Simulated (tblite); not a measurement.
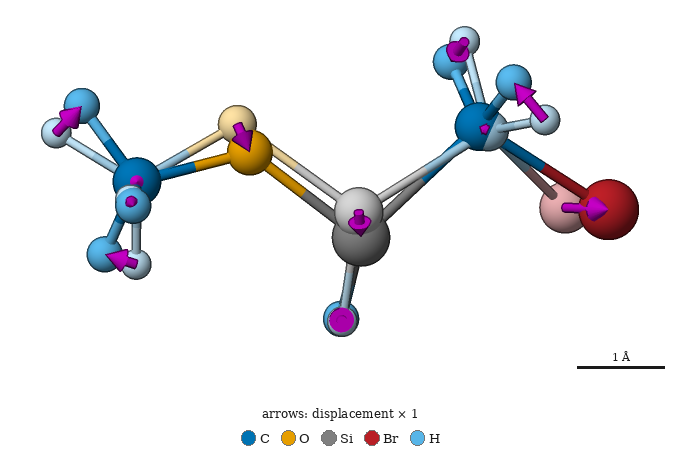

A relaxation of C₂H₆BrOSi (multiplicity 2). The starting structure is drawn faded, the final one solid; purple arrows show the displacements, at their true length. The two geometries are superimposed by the best rigid fit.

A ball-and-stick model, seen at a tilt.

Method: tblite, GFN2-xTB geometry optimisation, gas phase. 

**What did the optimiser do to the structure, and how much energy did it gain?**

The largest move after the best rigid fit is that of the Br atom, 0.80 Å. By element the largest moves are Br 0.80 Å, H 0.60 Å, O 0.37 Å, Si 0.37 Å, C 0.12 Å. Near-neighbour distances that change, for instance: O–Si 1.724 → 1.629 Å, C–H 1.132 → 1.087 Å, C–Si 1.858 → 1.903 Å, Br–C 1.907 → 1.948 Å. Among the angles between lasting bonds that change: C–O–Si 112.9° → 129.0°, Si–C–H 104.9° → 114.4°, O–Si–C 110.1° → 100.9°. Among other motions, groups turn about C–Si by about 45°. The energy falls by 0.489 eV in 82 geometry steps. Cost: 0.46 s on 1 thread of Arm Neoverse V1 (shared host).
